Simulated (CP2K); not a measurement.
# NOF (nitrosyl fluoride) at GFN1-xTB

Aim: the vertical ionisation energy of NOF (nitrosyl fluoride) at GFN1-xTB, from 2 runs. Input form: an ASE script.

Program for the calculation: CP2K 2026.2.

1 further run of the same task is left out (set aside as unsound or not needed).

### 1 The molecule

The species is NOF (3 atoms), meant as a singlet with charge 0. SMILES: `O=NF`. The coordinates come from a GFN2-xTB relaxation.

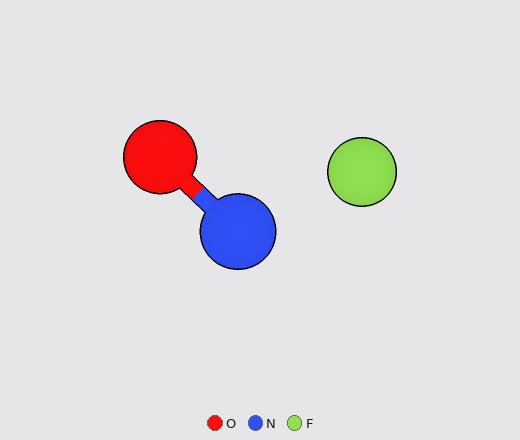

Viewed from a chosen angle; oxygen red, nitrogen blue, fluorine green.

### 2 Energy and gradient at GFN1-xTB

Input file cp2k_ase.py:

```python
import numpy as np
from ase import Atoms
from ase.calculators.cp2k import CP2K

atoms = Atoms(['O', 'N', 'F'],
              positions=[(0.881240, 0.243070, 0.511850),
                         (0.147270, -0.481640, 0.029090),
                         (-1.028520, 0.238580, -0.540950)])
atoms.set_cell([9.9, 8.7, 9.1])
atoms.center()
template = """
&FORCE_EVAL
   METHOD Quickstep
   &DFT
      &QS
         METHOD XTB
         EPS_DEFAULT 1.0E-10
         &XTB
            GFN_TYPE 1
            CHECK_ATOMIC_CHARGES F
         &END XTB
      &END QS
      &POISSON
         PERIODIC NONE
         POISSON_SOLVER ANALYTIC
      &END POISSON
      &SCF
         SCF_GUESS ATOMIC
         EPS_SCF 1.0E-07
         MAX_SCF 30
         &OT
            MINIMIZER DIIS
            PRECONDITIONER FULL_SINGLE_INVERSE
         &END OT
         &OUTER_SCF
            EPS_SCF 1.0E-07
            MAX_SCF 5
         &END OUTER_SCF
      &END SCF
      &PRINT
         &MOMENTS
            PERIODIC F
            REFERENCE COM
            MAX_MOMENT 1
         &END MOMENTS
         &MO_CUBES
            NLUMO 1
            NHOMO -1
            WRITE_CUBE F
         &END MO_CUBES
         &HIRSHFELD OFF
         &END HIRSHFELD
      &END PRINT
   &END DFT
   &SUBSYS
   &END SUBSYS
&END FORCE_EVAL
"""
calculator = CP2K(command="cp2k.psmp -s", label="run", inp=template, basis_set=None, basis_set_file=None, potential_file=None, pseudo_potential=None, xc=None, cutoff=None, max_scf=None, charge=None, uks=False,
            force_eval_method=None, print_level="LOW", poisson_solver=None, stress_tensor=False)
atoms.calc = calculator
print("E / eV:", round(atoms.get_potential_energy(), 6))
forces = atoms.get_forces()
print(np.array2string(forces, precision=5, suppress_small=True))
print("largest force / (eV/A): %.4f" % np.linalg.norm(forces, axis=1).max())
```

Command:

```sh
$ OMP_NUM_THREADS=1 python cp2k_ase.py
```

The log of the run:

```text
E / eV: -350.974758
[[-0.4711  -0.11603 -0.27212]
 [-0.22949  0.32724 -0.09109]
 [ 0.70059 -0.21121  0.36321]]
largest force / (eV/A): 0.8169
```

run.out:

```text
CP2K| version string:                                       CP2K version 2026.2
 CP2K| Input file name                                                   run.inp

[... 22 lines left out ...]
 *** WARNING in qs_kind_types.F:2330 :: Information provided in the input ***
[... 67 lines left out ...]
  Core Hamiltonian energy:                                    -12.96501883103890
[... 2 lines left out ...]
  DFTB3 3rd order energy:                                      -0.00057958526162
[... 5 lines left out ...]
  outer SCF iter =    1 RMS gradient =   0.93E-07 energy =        -12.8980856033
[... 3 lines left out ...]
 TB_DIPOLE| Ref. Point [Bohr]       9.36303420       8.51033294       8.56094786
[... 2 lines left out ...]
 TB_DIPOLE| Derivative [a.u.]       0.00000000       0.00000000       0.00000000
[... 34 lines left out ...]
 -------------------------------------------------------------------------------
```

Wall time 2.2 s (1 thread of Intel Xeon Platinum 8488C (Sapphire Rapids), shared host); peak memory 0.19 GiB.

### 3 The doublet cation

Input file cp2k_ase.py:

```python
import numpy as np
from ase import Atoms
from ase.calculators.cp2k import CP2K

atoms = Atoms(['O', 'N', 'F'],
              positions=[(0.881240, 0.243070, 0.511850),
                         (0.147270, -0.481640, 0.029090),
                         (-1.028520, 0.238580, -0.540950)])
atoms.set_cell([9.9, 8.7, 9.1])
atoms.center()
cp2k_input = """
&FORCE_EVAL
  METHOD Quickstep
  &DFT
    CHARGE 1
    MULTIPLICITY 2
    UKS T
    &QS
      METHOD XTB
      EPS_DEFAULT 1.0E-10
      &XTB
        GFN_TYPE 1
        CHECK_ATOMIC_CHARGES F
      &END XTB
    &END QS
    &POISSON
      PERIODIC NONE
      POISSON_SOLVER ANALYTIC
    &END POISSON
    &SCF
      SCF_GUESS ATOMIC
      EPS_SCF 1.0E-07
      MAX_SCF 40
      &OT ON
        MINIMIZER DIIS
        PRECONDITIONER FULL_SINGLE_INVERSE
      &END OT
      &OUTER_SCF
        EPS_SCF 1.0E-07
        MAX_SCF 5
      &END OUTER_SCF
    &END SCF
    &PRINT
      &MOMENTS
        PERIODIC F
        REFERENCE COM
        MAX_MOMENT 1
      &END MOMENTS
      &MO_CUBES
        NLUMO 1
        NHOMO -1
        WRITE_CUBE F
      &END MO_CUBES
      &HIRSHFELD OFF
      &END HIRSHFELD
    &END PRINT
  &END DFT
  &SUBSYS
  &END SUBSYS
&END FORCE_EVAL
"""
calculator = CP2K(command="cp2k.psmp -s", label="calc", inp=cp2k_input, basis_set=None, basis_set_file=None, potential_file=None, pseudo_potential=None, xc=None, cutoff=None, max_scf=None, charge=None, uks=False,
            force_eval_method=None, print_level="LOW", poisson_solver=None, stress_tensor=False)
atoms.calc = calculator
print("E / eV:", round(atoms.get_potential_energy(), 6))
forces = atoms.get_forces()
print(np.array2string(forces, precision=5, suppress_small=True))
print("largest force / (eV/A): %.4f" % np.linalg.norm(forces, axis=1).max())
```

Command:

```sh
$ OMP_NUM_THREADS=1 python cp2k_ase.py
```

The log of the run:

```text
E / eV: -331.440492
[[-2.78611 -4.43776 -2.01484]
 [ 1.45033  6.30895  1.48104]
 [ 1.33578 -1.87118  0.5338 ]]
largest force / (eV/A): 6.6408
```

calc.out:

```text
CP2K| version string:                                       CP2K version 2026.2
 CP2K| Input file name                                                  calc.inp

[... 22 lines left out ...]
 *** WARNING in qs_kind_types.F:2330 :: Information provided in the input ***
[... 75 lines left out ...]
  Core Hamiltonian energy:                                    -12.43783791366951
[... 2 lines left out ...]
  DFTB3 3rd order energy:                                       0.00086304271295
[... 5 lines left out ...]
  outer SCF iter =    1 RMS gradient =   0.95E-07 energy =        -12.1802144791
[... 3 lines left out ...]
 TB_DIPOLE| Ref. Point [Bohr]       9.36303420       8.51033294       8.56094786
[... 2 lines left out ...]
 TB_DIPOLE| Derivative [a.u.]       0.00000000       0.00000000       0.00000000
[... 40 lines left out ...]
 -------------------------------------------------------------------------------
```

It took 2.5 s on 1 thread of Intel Xeon Platinum 8488C (Sapphire Rapids), shared host; peak memory 0.19 GiB.

### 4 Outcome

At GFN1-xTB:

| quantity | value |
| --- | --- |
| singlet NOF: total energy | -12.89809 Eh |
| singlet NOF: dipole moment (from atomic charges alone) | 1.71 D |
| singlet NOF: HOMO energy | -14.17 eV |
| singlet NOF: dispersion energy | -0.75 kJ/mol |
| doublet cation: total energy | -12.18021 Eh |
| doublet cation: HOMO energy (highest over α and β) | -24.94 eV |
| doublet cation: dispersion energy | -0.75 kJ/mol |
| vertical ionisation energy (to the doublet cation) | 19.534 eV |

The vertical ionisation energy comes to 19.53 eV (450 kcal/mol). xTB total energies overstate such differences by several eV unless an empirical shift is taken off; none is applied here. The dipole (singlet NOF) comes from point charges on the atoms alone, without atomic dipoles, so it is partial.
